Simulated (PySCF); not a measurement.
# C$_{6}$H$_{11}$NOSi$_{2}$: what the fields show

The calculation's input:

```
{"job": {"kind": "nmr", "xc": "PBE0", "basis": "pcSseg-1"}, "charge": 0, "multiplicity": 1}
N     -3.555500    -0.177621    -2.124588
C     -3.028816     0.268949    -1.210960
Si    -2.146133     1.021792     0.260741
C     -0.281488     0.987712    -0.085486
C      0.245813    -0.433513     0.165536
C      1.771176    -0.490668     0.050066
Si     2.475417     0.020884    -1.643375
C     -0.192734    -0.962782     1.506983
C     -1.363828    -0.728746     2.076719
O     -2.349760     0.047218     1.554288
H     -2.758976     2.287875     0.630613
H     -0.031494     1.289380    -1.101482
H      0.233668     1.676443     0.587748
H     -0.178963    -1.093894    -0.605078
H      2.206876     0.132944     0.834775
H      2.090465    -1.514662     0.259776
H      1.686989    -0.610499    -2.702778
H      3.866502    -0.431385    -1.705971
H      2.445553     1.476967    -1.808294
H      0.500831    -1.607273     2.024475
H     -1.644517    -1.142176     3.035824
```

Command:

```sh
OMP_NUM_THREADS=1 python probes_run.py task.json out
```

Geometry: GFN2-xTB.

Theory: PBE0/pcSseg-1, SCF density, gas phase, non-relativistic in PySCF 2.14.0.

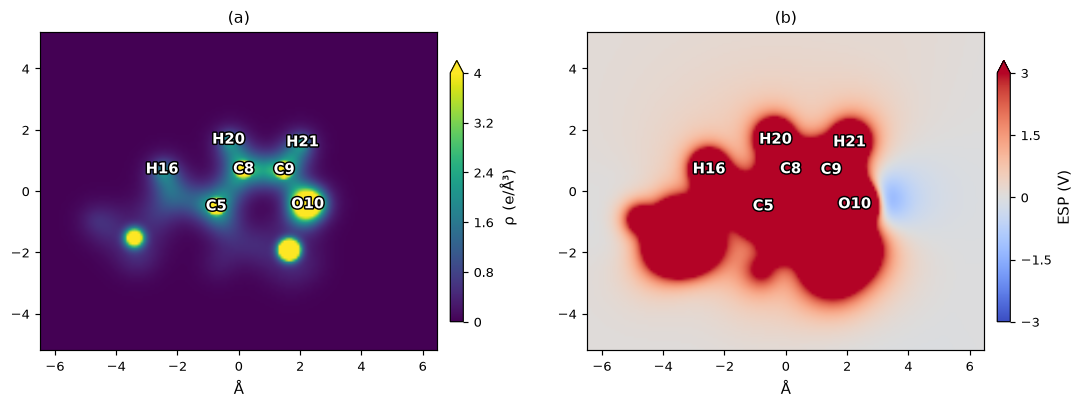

Figure 1. (a) total electron density; (b) molecular electrostatic potential on the plane of atoms C8, C9 and O10.

Q: Describe what can be read from this map.

A:
- Atoms in the plane: C, O and H.
- C–C (1.32 Å): the density is about 2.3 e/Å³ at the midpoint.
- C–O (1.36 Å): ρ at the midpoint is about 2.3 e/Å³, with its minimum of 1.9 e/Å³ about 0.5 Å from C.
- C–H (1.08 Å): ρ at the midpoint is about 2 e/Å³.
- C–C (1.51 Å): the density is about 1.7 e/Å³ at the midpoint.
- In this plane, outside the dense part of the molecule, the potential is most negative (−1.2 V) near O10.

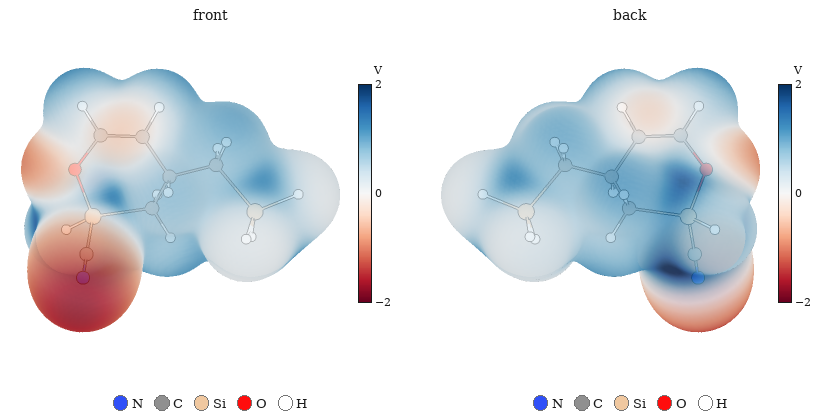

Figure 2. The molecular electrostatic potential painted on the density surface at 0.002 e/bohr³, seen from the front and from behind; the colour scale runs from red (negative) to blue (positive).

Q: Describe the electrostatic potential map.

A: The most negative region (about −1.7 V) lies over N1, the most positive (about +1.8 V) over Si3. N1 is a likely acceptor of a hydrogen bond.

Q: What dipole moment does the calculation give?

A: Its dipole moment is 4.03 D.

The PBE0/pcSseg-1 NMR shielding run behind this (21 atoms in its input) needed 2.2 min (wall time) on one thread of Arm Neoverse N1, with a peak memory of 1.1 GiB. The host was shared, so the time is rough.
